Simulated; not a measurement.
# STM images of Cu(210)

Constant-current images of Cu(210), simulated with LDA, 18 × 16 k-points in the plane, at a sample bias of −1.2 V and +1.2 V. Heights count from the topmost atom.

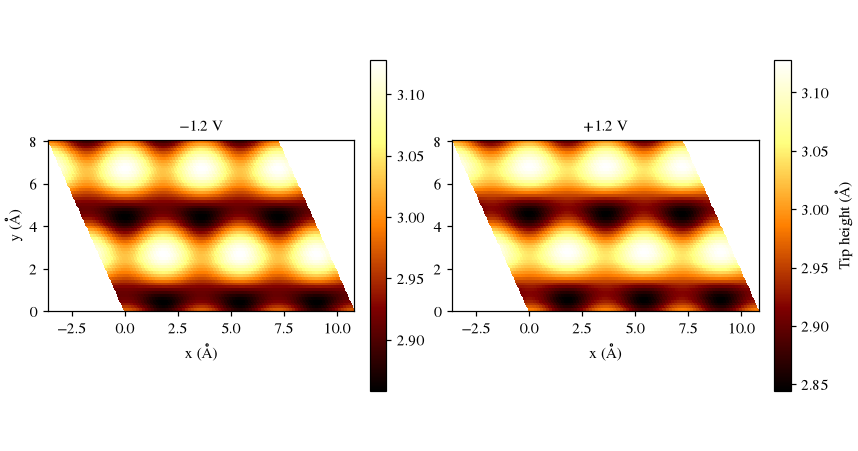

At −1.2 V, where electrons tunnel out of filled states of the sample, the tip stands highest over a Cu atom of the outermost layer, and its height varies by 0.27 Å. At +1.2 V, where electrons tunnel into empty states of the sample, the tip stands highest over a Cu atom of the outermost layer, and its height varies by 0.28 Å. Both polarities show the maximum at the same kind of site. The images rest on the density of states at the tip's centre (Tersoff–Hamann), without a real tip's shape or forces.

Cost of the run (SCF and DOS, LDA, Cu, 12 atoms, k-mesh 18×16×1, cutoff 420 eV): 7.5 min of wall time on 4 threads of Arm Neoverse V2, shared host.
